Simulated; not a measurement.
# Molecular dynamics of Si₂NH₇F₂ (part 4 of 5)

The same run, continued: Si₂NH₇F₂; UHF/STO-3G. It belongs to a series of runs on one base structure; here: dynamics from the start.

Geometry of the input (Å):
```
Si -0.6641  0.8856  0.5656
Si 0.6687  -1.3326  0.7353
F  -2.1445  0.7369  -0.0535
F  -0.1855  2.4172  0.3686
H  -1.0137  1.0095  1.9812
H  0.4858  -0.5295  -0.9515
N  0.0072  0.6160  -1.4362
H  0.8365  -1.4526  2.1801
H  -0.0996  -2.5183  0.3272
H  2.0391  -1.5592  0.2210
H  0.7562  1.2139  -1.7692
H  -0.6862  0.5130  -2.1687
```

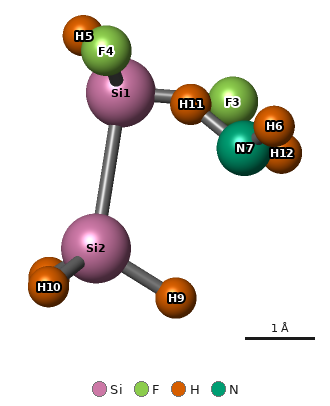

The geometry at step 98 of the log (ball-and-stick view, seen at a tilt; atoms are numbered from 1 in the order of the input).

Trajectory as extended XYZ, continued:
```
12
Properties=species:S:1:pos:R:3:forces:R:3 step=74 time_fs=37.0 energy=-22450.59455 temperature=2136.1
Si   -0.6655    0.7840    0.9211   -1.7990  -0.0126   2.3403
Si    0.4621   -1.0700    0.8266    0.3811  -0.0409   1.9146
F    -1.8949    0.5520   -0.0516   -1.8101  -0.2670  -1.0043
F    -0.0800    2.0831    0.2690    1.3021   2.2406  -0.2392
H    -1.2842    1.0785    2.2375    0.9615  -0.0710  -1.1349
H     0.2484    0.8651   -3.2657   -0.3751  -0.4531   6.0680
N     0.1201    0.7442   -2.0542   -5.3051   5.4592  -4.8215
H     0.4295   -1.5406    2.1780    0.2819  -0.3739  -0.3679
H    -0.3560   -1.8485    0.0324   -0.3324  -1.1753  -0.8189
H     1.7716   -0.9173    0.3885    0.9405  -0.1749  -0.4167
H     0.1006    1.8726   -1.7213    0.8560  -4.6745  -1.5603
H    -1.0567    0.6800   -2.0498    4.8985  -0.4565   0.0409
12
Properties=species:S:1:pos:R:3:forces:R:3 step=76 time_fs=38.0 energy=-22450.74474 temperature=2247.5
Si   -0.6776    0.7910    0.9374   -1.5992  -0.1413   2.4868
Si    0.4638   -1.0686    0.8262   -0.3553   0.8526   2.2393
F    -1.8866    0.5441   -0.0516   -1.9801  -0.2393  -1.0618
F    -0.0690    2.0727    0.2645    1.1863   2.1797  -0.1075
H    -1.3241    1.0869    2.2639    1.2096  -0.1207  -1.5504
H     0.1946    0.9012   -3.1906    0.4706  -0.2990   3.0621
N     0.1258    0.7489   -2.0853   -6.8701   5.6080  -2.0016
H     0.3968   -1.5265    2.1527    0.3732  -0.6824   0.4124
H    -0.3265   -1.8440    0.0499   -0.9804  -1.7064  -1.4463
H     1.7461   -0.9405    0.4015    2.0571  -0.0062  -0.7163
H     0.0877    1.8745   -1.7151    0.9893  -4.9143  -1.7064
H    -1.0751    0.6849   -2.0898    5.4991  -0.5306   0.3897
12
Properties=species:S:1:pos:R:3:forces:R:3 step=79 time_fs=39.5 energy=-22450.97570 temperature=2419.8
Si   -0.6968    0.8013    0.9635   -0.9646  -0.3078   1.8881
Si    0.4661   -1.0658    0.8270   -0.9643   1.2471   1.5841
F    -1.8762    0.5320   -0.0525   -2.1057  -0.1760  -1.0994
F    -0.0514    2.0591    0.2576    0.9274   1.9021   0.1076
H    -1.3621    1.0974    2.2758    1.2265  -0.0622  -1.4759
H     0.1251    0.9532   -3.0462    1.6834   1.4540  -8.1178
N     0.1256    0.7628   -2.1331   -6.4762   2.1502   7.6338
H     0.3546   -1.5183    2.1240    0.4531  -1.0210   1.3009
H    -0.2999   -1.8677    0.0502   -1.0110  -1.5502  -1.4429
H     1.7454   -0.9752    0.4081    2.3604   0.0980  -0.6932
H     0.0865    1.7929   -1.7349    1.0931  -2.8434  -0.7432
H    -1.0071    0.6821   -2.1416    3.7779  -0.8908   1.0577
12
Properties=species:S:1:pos:R:3:forces:R:3 step=81 time_fs=40.5 energy=-22451.03093 temperature=2466.3
Si   -0.7100    0.8080    0.9817   -0.3321  -0.4174   0.9699
Si    0.4673   -1.0635    0.8283   -0.8517   0.6998   0.7172
F    -1.8705    0.5238   -0.0538   -2.0997  -0.1217  -1.0790
F    -0.0391    2.0513    0.2531    0.7083   1.6162   0.2712
H    -1.3729    1.1036    2.2659    0.9883   0.0678  -0.9687
H     0.0972    1.0023   -3.0274    1.9358   2.4603 -11.5195
N     0.1199    0.7742   -2.1597   -2.8298  -2.2847   8.6632
H     0.3318   -1.5246    2.1192    0.5085  -1.0420   1.3535
H    -0.2943   -1.9023    0.0331   -0.4556  -0.8006  -0.8294
H     1.7729   -0.9972    0.4041    1.4772   0.1082  -0.3345
H     0.0985    1.7021   -1.7580    1.0571   1.1586   1.2830
H    -0.9147    0.6700   -2.1644   -0.1063  -1.4444   1.4730
12
Properties=species:S:1:pos:R:3:forces:R:3 step=83 time_fs=41.5 energy=-22451.22153 temperature=2602.7
Si   -0.7233    0.8146    1.0003    0.4430  -0.5537  -0.3304
Si    0.4682   -1.0609    0.8298   -0.4783  -0.2483   0.0686
F    -1.8659    0.5155   -0.0557   -2.0291  -0.0605  -1.0014
F    -0.0264    2.0443    0.2486    0.4661   1.2858   0.4614
H    -1.3743    1.1105    2.2470    0.5590   0.2711  -0.1286
H     0.0876    1.0728   -3.1113    1.7900   0.7495  -4.1752
N     0.1123    0.7842   -2.1809    3.3346  -4.6927  -1.3989
H     0.3138   -1.5407    2.1271    0.5898  -0.8685   0.9233
H    -0.2930   -1.9445    0.0081    0.2003   0.1222  -0.0682
H     1.8143   -1.0183    0.3970    0.2162   0.1380   0.1217
H     0.1207    1.6234   -1.7683    1.0302   6.1915   3.9791
H    -0.8248    0.6438   -2.1734   -6.1220  -2.3344   1.5486
12
Properties=species:S:1:pos:R:3:forces:R:3 step=86 time_fs=43.0 energy=-22451.24811 temperature=2629.0
Si   -0.7429    0.8242    1.0277    1.6918  -0.8270  -2.6244
Si    0.4692   -1.0573    0.8321    0.0955  -1.7089  -0.0856
F    -1.8610    0.5031   -0.0594   -1.8386   0.0467  -0.7568
F    -0.0069    2.0350    0.2425    0.0859   0.7934   0.7961
H    -1.3681    1.1265    2.2196   -0.2625   0.6550   1.3916
H     0.1025    1.1863   -3.2927    0.6177  -1.7394   4.4113
N     0.1059    0.7938   -2.2157    5.3615  -0.2381  -8.3429
H     0.2978   -1.5794    2.1530    0.7239  -0.3802  -0.1612
H    -0.2861   -2.0032   -0.0288    0.8646   1.2313   0.8058
H     1.8769   -1.0471    0.3897   -1.3684   0.2562   0.6525
H     0.1719    1.6126   -1.7134    0.4529   3.9079   2.8450
H    -0.8048    0.5619   -2.1599   -6.4243  -1.9970   1.0686
12
Properties=species:S:1:pos:R:3:forces:R:3 step=88 time_fs=44.0 energy=-22451.17775 temperature=2571.4
Si   -0.7553    0.8302    1.0450    2.3134  -0.9792  -3.8300
Si    0.4700   -1.0555    0.8336    0.3299  -2.3816   0.2129
F    -1.8588    0.4948   -0.0624   -1.6826   0.1337  -0.5170
F     0.0061    2.0293    0.2389   -0.1613   0.5073   1.0326
H    -1.3659    1.1444    2.2158   -0.6485   0.8410   2.0441
H     0.1217    1.2443   -3.3717   -0.1611  -2.2552   5.9558
N     0.1062    0.7994   -2.2456    1.0412   2.7595  -5.6702
H     0.2956   -1.6104    2.1700    0.7752  -0.0355  -0.8112
H    -0.2721   -2.0292   -0.0449    1.0003   1.6215   1.0756
H     1.9044   -1.0634    0.3919   -1.9255   0.3629   0.8178
H     0.2122    1.6585   -1.6398   -0.5264  -0.8838  -0.5126
H    -0.8703    0.4828   -2.1377   -0.3547   0.3094   0.2022
12
Properties=species:S:1:pos:R:3:forces:R:3 step=90 time_fs=45.0 energy=-22450.55327 temperature=2102.5
Si   -0.7669    0.8359    1.0609    2.5509  -0.9947  -4.3143
Si    0.4708   -1.0546    0.8352    0.4137  -2.6806   0.6727
F    -1.8576    0.4866   -0.0657   -1.5167   0.2350  -0.2420
F     0.0191    2.0239    0.2358   -0.3939   0.2584   1.2429
H    -1.3697    1.1703    2.2310   -0.6775   0.8397   1.9754
H     0.1394    1.2811   -3.3945   -0.7390  -2.2597   5.8691
N     0.1073    0.8068   -2.2794   -1.5942   3.4062  -2.3314
H     0.3008   -1.6419    2.1793    0.7716   0.2413  -1.2249
H    -0.2486   -2.0398   -0.0509    0.9042   1.7054   1.0802
H     1.9137   -1.0763    0.4018   -2.0425   0.4711   0.8313
H     0.2478    1.6974   -1.5704   -1.2166  -3.4275  -2.8022
H    -0.9408    0.4064   -2.1135    3.5400   2.2054  -0.7568
12
Properties=species:S:1:pos:R:3:forces:R:3 step=93 time_fs=46.5 energy=-22450.31951 temperature=1921.5
Si   -0.7827    0.8438    1.0822    2.2905  -0.6889  -3.7675
Si    0.4723   -1.0549    0.8381    0.2207  -2.3052   1.5575
F    -1.8571    0.4745   -0.0707   -1.2576   0.4050   0.1721
F     0.0381    2.0160    0.2324   -0.7234  -0.0873   1.4772
H    -1.3863    1.2233    2.2865   -0.1330   0.4412   0.6634
H     0.1518    1.2975   -3.3287   -1.1986  -1.1572   2.9438
N     0.1068    0.8220   -2.3324   -2.6525   1.9717   2.9735
H     0.3222   -1.6842    2.1712    0.6558   0.4415  -1.2977
H    -0.1982   -2.0260   -0.0415    0.3695   1.2440   0.5772
H     1.8924   -1.0868    0.4312   -1.3943   0.6124   0.5900
H     0.2788    1.6931   -1.5189   -1.4987  -4.2785  -4.1463
H    -0.9803    0.3335   -2.0929    5.3217   3.4013  -1.7433
12
Properties=species:S:1:pos:R:3:forces:R:3 step=95 time_fs=47.5 energy=-22450.68149 temperature=2192.6
Si   -0.7922    0.8487    1.0947    2.0113  -0.3734  -3.1117
Si    0.4734   -1.0561    0.8407   -0.1554  -1.4880   2.2527
F    -1.8576    0.4667   -0.0740   -1.0794   0.5213   0.4213
F     0.0504    2.0107    0.2311   -0.9393  -0.3218   1.5863
H    -1.3998    1.2645    2.3334    0.3229   0.0468  -0.4336
H     0.1464    1.2935   -3.2462   -1.1352   1.1583  -2.0732
N     0.1042    0.8340   -2.3656   -2.7093  -0.8362   8.1613
H     0.3445   -1.7075    2.1503    0.5136   0.3959  -0.9776
H    -0.1594   -2.0013   -0.0276   -0.2021   0.5646  -0.0923
H     1.8606   -1.0867    0.4581   -0.4309   0.6880   0.2745
H     0.2819    1.6401   -1.5325   -1.2659  -3.7203  -3.9561
H    -0.9450    0.3241   -2.0987    5.0694   3.3647  -2.0516
12
Properties=species:S:1:pos:R:3:forces:R:3 step=98 time_fs=49.0 energy=-22451.03246 temperature=2459.0
Si   -0.8053    0.8559    1.1115    1.7869  -0.0037  -2.4717
Si    0.4749   -1.0588    0.8460   -1.0153   0.2364   3.1536
F    -1.8593    0.4555   -0.0785   -0.8117   0.6938   0.7637
F     0.0678    2.0024    0.2306   -1.2397  -0.6517   1.7035
H    -1.4133    1.3261    2.3935    0.7667  -0.4643  -1.6166
H     0.1188    1.3188   -3.1784   -0.8586   4.6574  -8.2682
N     0.0971    0.8500   -2.4040   -0.5446  -5.5782  10.3476
H     0.3865   -1.7360    2.1034    0.2415   0.0471  -0.0465
H    -0.1069   -1.9568   -0.0111   -1.1122  -0.6721  -1.3224
H     1.8092   -1.0740    0.5022    1.4368   0.7909  -0.3050
H     0.2662    1.4999   -1.6178    0.0366  -0.2635  -0.4488
H    -0.8073    0.3668   -2.1434    1.3136   1.2080  -1.4893
12
Properties=species:S:1:pos:R:3:forces:R:3 step=100 time_fs=50.0 energy=-22450.67233 temperature=2168.0
Si   -0.8132    0.8607    1.1216    1.8037   0.0719  -2.4246
Si    0.4755   -1.0605    0.8509   -1.5049   1.1604   3.2263
F    -1.8610    0.4485   -0.0811   -0.6460   0.8046   0.9845
F     0.0787    1.9964    0.2313   -1.4027  -0.8171   1.7665
H    -1.4138    1.3624    2.4158    0.8469  -0.6646  -1.9541
H     0.0898    1.3848   -3.2214   -0.7918   1.9218  -3.4464
N     0.0917    0.8564   -2.4211    4.7575  -3.1168  -1.9490
H     0.4178   -1.7539    2.0702    0.0609  -0.3068   0.6884
H    -0.0838   -1.9334   -0.0142   -1.4348  -1.1638  -1.8459
H     1.7894   -1.0561    0.5288    2.3309   0.8640  -0.5932
H     0.2546    1.3989   -1.6842    1.8106   4.3355   5.3102
H    -0.6958    0.4119   -2.1915   -5.8303  -3.0892   0.2373
12
Properties=species:S:1:pos:R:3:forces:R:3 step=102 time_fs=51.0 energy=-22449.79795 temperature=1539.3
Si   -0.8205    0.8655    1.1308    1.9419  -0.0251  -2.6874
Si    0.4756   -1.0619    0.8568   -1.5789   1.4493   2.6369
F    -1.8630    0.4419   -0.0831   -0.4992   0.9077   1.1960
F     0.0888    1.9901    0.2329   -1.5226  -0.9268   1.8080
H    -1.4062    1.3923    2.4196    0.7607  -0.7211  -1.9245
H     0.0533    1.4692   -3.2975   -0.4945  -1.3063   1.8228
N     0.0897    0.8608   -2.4395    9.2219   1.8112 -11.5118
H     0.4498   -1.7748    2.0436   -0.0859  -0.6170   1.2462
H    -0.0743   -1.9207   -0.0345   -1.3231  -1.0529  -1.7584
H     1.7913   -1.0301    0.5499    2.3595   0.9149  -0.6690
H     0.2599    1.3378   -1.7013    2.7614   6.2692   8.2673
H    -0.6400    0.4275   -2.2375  -11.5412  -6.7031   1.5740
12
Properties=species:S:1:pos:R:3:forces:R:3 step=105 time_fs=52.5 energy=-22451.13260 temperature=2521.4
Si   -0.8301    0.8727    1.1429    2.3515  -0.5275  -3.6338
Si    0.4747   -1.0631    0.8674   -0.7725   0.7583   1.1432
F    -1.8665    0.4328   -0.0850   -0.3177   1.0476   1.4854
F     0.1026    1.9797    0.2371   -1.6129  -1.0022   1.8029
H    -1.3821    1.4247    2.3922    0.3428  -0.4971  -1.2067
H    -0.0094    1.5699   -3.3745   -0.1316  -2.7766   4.5008
N     0.0969    0.8698   -2.4801    1.8336   2.1039  -3.8394
H     0.4958   -1.8173    2.0261   -0.2329  -0.6693   1.2870
H    -0.0819   -1.9182   -0.0940   -0.5442  -0.0396  -0.6073
H     1.8332   -0.9747    0.5700    0.8366   0.8295  -0.4207
H     0.3100    1.3436   -1.6020    0.0487   1.1756  -0.0432
H    -0.7348    0.3485   -2.2848   -1.8012  -0.4025  -0.4682
12
Properties=species:S:1:pos:R:3:forces:R:3 step=107 time_fs=53.5 energy=-22450.74495 temperature=2241.9
Si   -0.8355    0.8773    1.1495    2.7330  -1.1018  -4.5818
Si    0.4738   -1.0635    0.8749    0.0203   0.0261   0.3986
F    -1.8690    0.4275   -0.0853   -0.2191   1.1343   1.6505
F     0.1108    1.9721    0.2410   -1.6157  -1.0031   1.7357
H    -1.3613    1.4401    2.3586   -0.0962  -0.1347  -0.3267
H    -0.0532    1.6054   -3.3750   -0.0022  -2.4406   4.2326
N     0.1043    0.8777   -2.5115   -1.8094   0.5099   0.9656
H     0.5239   -1.8536    2.0298   -0.3095  -0.3621   0.7844
H    -0.0947   -1.9186   -0.1426    0.0404   0.6842   0.3447
H     1.8735   -0.9277    0.5780   -0.4998   0.6356  -0.1735
H     0.3488    1.3701   -1.5219   -1.4518  -0.8870  -4.0062
H    -0.8377    0.2792   -2.3182    3.2100   2.9391  -1.0240
12
Properties=species:S:1:pos:R:3:forces:R:3 step=110 time_fs=55.0 energy=-22449.74812 temperature=1483.9
Si   -0.8419    0.8834    1.1562    3.3181  -2.0982  -6.0288
Si    0.4725   -1.0642    0.8865    0.9478  -0.7595   0.0090
F    -1.8730    0.4205   -0.0843   -0.1054   1.2427   1.8144
F     0.1215    1.9598    0.2486   -1.5761  -0.9453   1.5702
H    -1.3334    1.4622    2.3054   -0.8007   0.5516   1.1600
H    -0.1191    1.6186   -3.3046   -0.1101  -0.4829   1.8836
N     0.1129    0.8899   -2.5570   -3.3200  -1.7441   4.8108
H     0.5602   -1.9130    2.0472   -0.4201   0.3305  -0.2276
H    -0.1118   -1.9056   -0.2073    0.6456   1.3091   1.3827
H     1.9219   -0.8467    0.5875   -1.9528   0.2335   0.1100
H     0.3796    1.3924   -1.4763   -2.1997  -1.8678  -5.7226
H    -0.9312    0.2296   -2.3858    5.5735   4.2304  -0.7615
12
Properties=species:S:1:pos:R:3:forces:R:3 step=112 time_fs=56.0 energy=-22449.84957 temperature=1563.0
Si   -0.8447    0.8866    1.1582    3.5146  -2.5503  -6.4569
Si    0.4720   -1.0649    0.8943    1.2386  -0.8861   0.0955
F    -1.8758    0.4166   -0.0824   -0.0595   1.2902   1.8462
F     0.1277    1.9510    0.2546   -1.5445  -0.8708   1.4577
H    -1.3233    1.4825    2.2817   -1.0752   0.8251   1.7209
H    -0.1643    1.6190   -3.2318   -0.5747   1.7475  -0.4695
N     0.1159    0.8968   -2.5835   -3.0465  -3.5340   6.3680
H     0.5796   -1.9497    2.0576   -0.4773   0.7283  -0.7644
H    -0.1164   -1.8821   -0.2352    0.8211   1.3734   1.6828
H     1.9327   -0.7894    0.5947   -2.3714  -0.0331   0.2045
H     0.3748    1.3861   -1.5123   -2.1052  -1.9953  -5.3660
H    -0.9295    0.2457   -2.4404    5.6800   3.9051  -0.3187
12
Properties=species:S:1:pos:R:3:forces:R:3 step=114 time_fs=57.0 energy=-22450.65961 temperature=2180.7
Si   -0.8464    0.8889    1.1580    3.3966  -2.6258  -6.0864
Si    0.4719   -1.0659    0.9021    1.2459  -0.6669   0.3588
F    -1.8786    0.4134   -0.0796   -0.0386   1.3177   1.8142
F     0.1330    1.9418    0.2613   -1.4967  -0.7629   1.3402
H    -1.3234    1.5105    2.2740   -1.0430   0.7321   1.5802
H    -0.2149    1.6357   -3.1629   -0.8480   3.2142  -1.9166
N     0.1168    0.9012   -2.6057   -2.2179  -4.0747   5.2883
H     0.5944   -1.9795    2.0608   -0.5046   0.9667  -1.0660
H    -0.1132   -1.8457   -0.2472    0.8176   1.1856   1.6435
H     1.9212   -0.7323    0.6039   -2.3468  -0.2458   0.2223
H     0.3500    1.3610   -1.5988   -1.5157  -1.6436  -3.4807
H    -0.8741    0.2987   -2.4979    4.5512   2.6035   0.3020
12
Properties=species:S:1:pos:R:3:forces:R:3 step=117 time_fs=58.5 energy=-22451.18296 temperature=2556.0
Si   -0.8467    0.8907    1.1539    2.6904  -2.1790  -4.3359
Si    0.4726   -1.0678    0.9141    0.7371   0.2263   1.0448
F    -1.8828    0.4098   -0.0737   -0.0452   1.3306   1.6693
F     0.1396    1.9272    0.2727   -1.3418  -0.5285   1.0938
H    -1.3411    1.5640    2.2881   -0.5305   0.0017   0.3598
H    -0.3025    1.7132   -3.0915    0.7339   1.0022  -1.1757
N     0.1157    0.9034   -2.6338    1.2710   0.9796  -4.8539
H     0.6076   -2.0068    2.0465   -0.4692   0.9466  -1.0207
H    -0.0944   -1.7710   -0.2373    0.4813   0.4995   0.9168
H     1.8633   -0.6514    0.6214   -1.5072  -0.3642   0.1114
H     0.2904    1.2990   -1.7748    0.8343   1.1245   4.8711
H    -0.7227    0.4143   -2.5765   -2.8543  -3.0394   1.3193
12
Properties=species:S:1:pos:R:3:forces:R:3 step=119 time_fs=59.5 energy=-22449.89794 temperature=1614.7
Si   -0.8457    0.8910    1.1493    2.0730  -1.8179  -2.9531
Si    0.4733   -1.0690    0.9225    0.0750   1.0719   1.6593
F    -1.8856    0.4083   -0.0687   -0.0712   1.3223   1.5295
F     0.1432    1.9172    0.2810   -1.1703  -0.3257   0.8684
H    -1.3599    1.6008    2.3036   -0.1067  -0.5775  -0.5642
H    -0.3549    1.7809   -3.0597    1.9609  -1.2861  -0.5026
N     0.1158    0.9052   -2.6555    6.2033   6.1795 -11.4855
H     0.6108   -2.0137    2.0247   -0.3873   0.6626  -0.6662
H    -0.0756   -1.7144   -0.2186    0.0639  -0.1469   0.0198
H     1.8056   -0.6016    0.6346   -0.4650  -0.2468  -0.0447
H     0.2569    1.2666   -1.8469    2.2813   3.1869  10.6715
H    -0.6453    0.4632   -2.6147  -10.4568  -8.0224   1.4678
12
Properties=species:S:1:pos:R:3:forces:R:3 step=121 time_fs=60.5 energy=-22450.45145 temperature=2010.7
Si   -0.8440    0.8907    1.1436    1.4736  -1.5935  -1.7457
Si    0.4741   -1.0699    0.9314   -0.7564   1.9427   2.2191
F    -1.8884    0.4074   -0.0629   -0.1129   1.2979   1.3692
F     0.1462    1.9069    0.2898   -0.9474  -0.0940   0.6009
H    -1.3799    1.6321    2.3139    0.2408  -1.0311  -1.2493
H    -0.3890    1.8370   -3.0329    2.3778  -2.5879  -0.2573
N     0.1197    0.9110   -2.6846    3.6022   7.5076  -7.7760
H     0.6103   -2.0144    1.9967   -0.2617   0.1817  -0.1010
H    -0.0562   -1.6591   -0.1999   -0.4032  -0.7905  -1.0084
H     1.7436   -0.5541    0.6473    0.7749   0.0247  -0.2330
H     0.2437    1.2619   -1.8234    1.5927   1.3458   7.1266
H    -0.6604    0.4400   -2.6392   -7.5803  -6.2035   1.0549
```

Run time: the run behind this (12 atoms in its input) took 4.2 min of wall time on one thread of Arm Neoverse N1. Command: `dft run input.yaml --threads 1 --pin off --max-ram 2048MiB --backend cpu --events-out ev --progress --plain --runs-dir out`. The host was shared with other jobs. The program was a development build.
